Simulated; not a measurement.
# Calculations on Si2N2H8

**1. Relaxation**

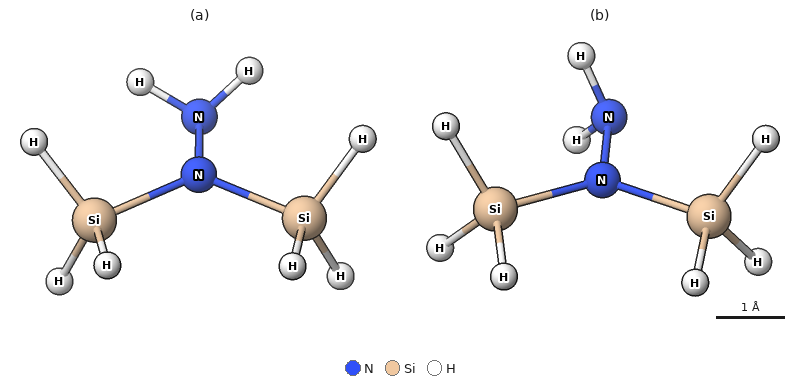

The structure of Si2N2H8 before (left) and after (right) a relaxation, at one scale.

Style: ball-and-stick. Shown from a free direction.

The run was meant to prepare an end point of a later path (inversion) calculation, from a guessed geometry; whether the relaxed structure still is that end point isn't judged here.

Computed with an electronic-structure code, RKS LDA/def2-SVP.

Input
```yaml
crystal:
  periodic: [false, false, false]
  atoms:
    - { symbol: "N", position_ang: [-1.18446, 0.95837, -0.49419] }
    - { symbol: "N", position_ang: [-0.04663, 0.19037, -0.02346] }
    - { symbol: Si, position_ang: [-0.208, -0.43679, 1.58758] }
    - { symbol: Si, position_ang: [0.93015, -0.44227, -1.31604] }
    - { symbol: H, position_ang: [-1.5425, 1.48231, 0.30261] }
    - { symbol: H, position_ang: [-0.82308, 1.64393, -1.1575] }
    - { symbol: H, position_ang: [1.09221, -1.01261, 1.90417] }
    - { symbol: H, position_ang: [-1.28937, -1.41569, 1.72838] }
    - { symbol: H, position_ang: [-0.52062, 0.73929, 2.41419] }
    - { symbol: H, position_ang: [1.30826, 0.73532, -2.11086] }
    - { symbol: H, position_ang: [0.20545, -1.38487, -2.17173] }
    - { symbol: H, position_ang: [2.07859, -1.05736, -0.66316] }
basis:
  gaussian: { orbitals: def2-SVP }
hamiltonian:
  xc: lda
relax:
  f_tol: 0.015
  max_steps: 40
```

Run as
```bash
dft run input.yaml --threads 2 --pin off --max-ram 3072MiB --backend cpu --events-out ev --progress --plain --runs-dir out
```

### What changed between the two?

The energy falls by 0.451 eV in 12 accepted moves (13 points after the start). Largest force component: 1.3 eV/Å at the start, 0.007 eV/Å at the end. The line search rejected the trial step at point 4 of the run, counted from 0. The atom that moves furthest after the best rigid fit is H5 (1.30 Å). By element the largest moves are H 1.30 Å, Si 0.19 Å, N 0.15 Å. Among the contacts that change: Si3–H7 1.457 → 1.505 Å, Si3–H8 1.465 → 1.513 Å, Si4–H11 1.465 → 1.508 Å, N1–N2 1.451 → 1.410 Å. Bond angles that change, for instance: N2–Si4–H10 104.8° → 111.3°, N2–Si3–H9 104.6° → 110.2°, N2–N1–H5 107.1° → 111.3°. Among other motions, groups turn about N1–N2 by about 85°. Cost: 16 s on 2 threads of Arm Neoverse V2, on a shared host, peak memory 0.14 GiB.

**2. Relaxation**

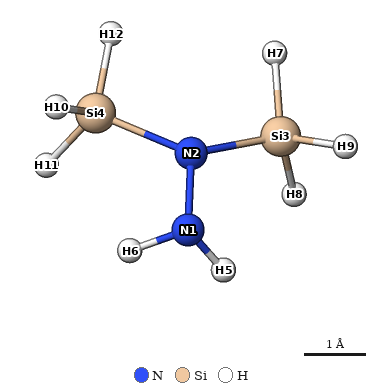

Si2N2H8, before the relaxation. Style: ball-and-stick. Shown at a tilt.

The run was meant to prepare an end point of a later path (inversion) calculation, from a guessed geometry; whether the relaxed structure still is that end point isn't judged here.

Level of theory: RKS LDA/def2-SVP.

Input file:
```yaml
crystal:
  periodic: [false, false, false]
  atoms:
    - { symbol: "N", position_ang: [-1.18446, 0.95837, -0.49419] }
    - { symbol: "N", position_ang: [-0.04663, 0.19037, -0.02346] }
    - { symbol: Si, position_ang: [-0.208, -0.43679, 1.58758] }
    - { symbol: Si, position_ang: [0.93015, -0.44227, -1.31604] }
    - { symbol: H, position_ang: [-2.00923, 0.59192, -0.0219] }
    - { symbol: H, position_ang: [-1.29472, 0.74418, -1.48542] }
    - { symbol: H, position_ang: [1.09221, -1.01261, 1.90417] }
    - { symbol: H, position_ang: [-1.28937, -1.41569, 1.72838] }
    - { symbol: H, position_ang: [-0.52062, 0.73929, 2.41419] }
    - { symbol: H, position_ang: [1.30826, 0.73532, -2.11086] }
    - { symbol: H, position_ang: [0.20545, -1.38487, -2.17173] }
    - { symbol: H, position_ang: [2.07859, -1.05736, -0.66316] }
basis:
  gaussian: { orbitals: def2-SVP }
hamiltonian:
  xc: lda
relax:
  f_tol: 0.015
  max_steps: 40
output:
  orbitals: {}
```

Command:
```bash
dft run input.yaml --threads 2 --pin off --max-ram 3072MiB --backend cpu --events-out ev --progress --plain --runs-dir out
```

Q: Where does the relaxation end?

A: The largest move after the best rigid fit is that of H5, 1.19 Å. By element the largest moves are H 1.19 Å, N 0.44 Å, Si 0.11 Å. Some distances before and after: Si3–H7 1.457 → 1.509 Å, Si4–H12 1.457 → 1.504 Å, Si3–H8 1.465 → 1.508 Å, N1–N2 1.451 → 1.410 Å. Bond angles that change, for instance: N2–Si3–H9 104.6° → 111.4°, N2–Si4–H10 104.8° → 110.2°, N1–N2–Si4 113.1° → 118.1°. Among other motions, groups turn about N1–N2 by about 85°. Over 12 accepted moves (13 points after the start) the energy falls by 14.0 kcal/mol. The largest force component goes from 1.1 to 0.008 eV/Å. The line search rejected the trial step at point 8 of the run, counted from 0.

Step by step:

```tsv
step	E − E(0), kcal/mol	largest force component, eV/Å	note
0	0.00	1.0876	
1	-4.40	0.5107	
2	-5.58	0.5374	
3	-7.31	0.5206	
4	-9.38	0.5080	
5	-11.46	0.4945	
6	-13.05	0.3694	
7	-13.85	0.0879	
8	-13.74	0.3342	rejected
9	-13.95	0.0262	
10	-13.96	0.0947	
11	-13.98	0.0823	
12	-13.99	0.0052	
13	-13.99	0.0080
```

Final geometry:

```xyz
12

N    -1.4244    0.5986   -0.4101
N    -0.2330   -0.0669   -0.0543
Si   -0.1818   -0.3596    1.6635
Si    0.8976   -0.4572   -1.3197
H    -1.9845    0.0371   -1.0712
H    -1.2265    1.5143   -0.8442
H     1.1190   -1.0689    1.9480
H    -1.3340   -1.2239    2.1092
H    -0.2329    0.9304    2.4421
H     1.3329    0.8013   -2.0371
H     0.2402   -1.3405   -2.3567
H     2.0891   -1.1547   -0.7219
```

The end point in the same view:

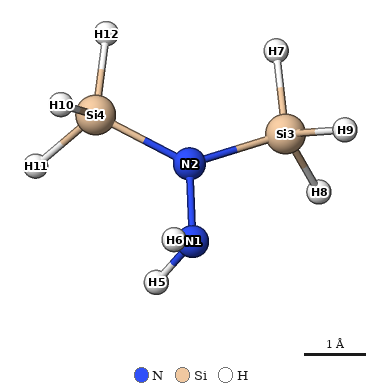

**3. Path**

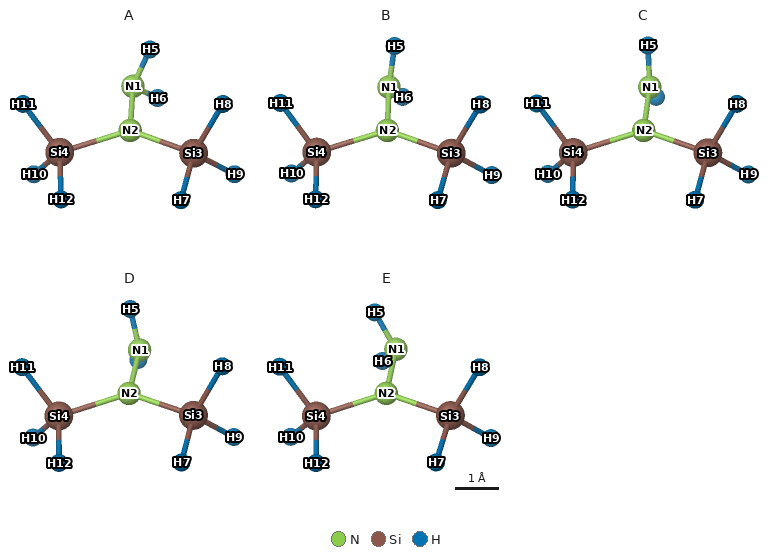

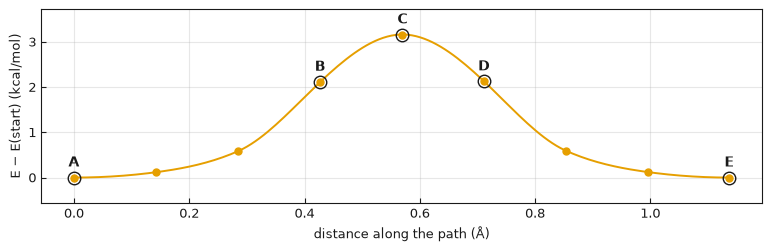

A nudged-elastic-band calculation for Si2N2H8. Images are numbered from 0 (start) to 8 (end). Frames A to E are images 0, 3, 4, 5, 8. The picture is a ball-and-stick view, seen from a free direction.

Theory: RKS LDA/def2-SVP. Settings: 7 movable images; climbing image; force threshold 0.03 eV/Å; iteration limit 60; starting path by image-dependent pair potential.

**What happens along the path, and what is the barrier?**

The motion is an umbrella inversion at N1. No bond forms or breaks between the ends. Bond angles that change up to the highest image, for instance: H5–N1–H6 108.4° → 120.4°, N2–N1–H5 111.3° → 119.8°. The barrier is about 3.16 kcal/mol in both directions, with image 4 at the top; the ends have the same energy. The band converged in 5 iterations, with a climbing image at the top. At the top, the vibrational analysis gives one imaginary mode (627i cm⁻¹), as a transition state must have.

The run took 44 s on 2 threads of Arm Neoverse V2, with other jobs on the host, peak memory 0.14 GiB.
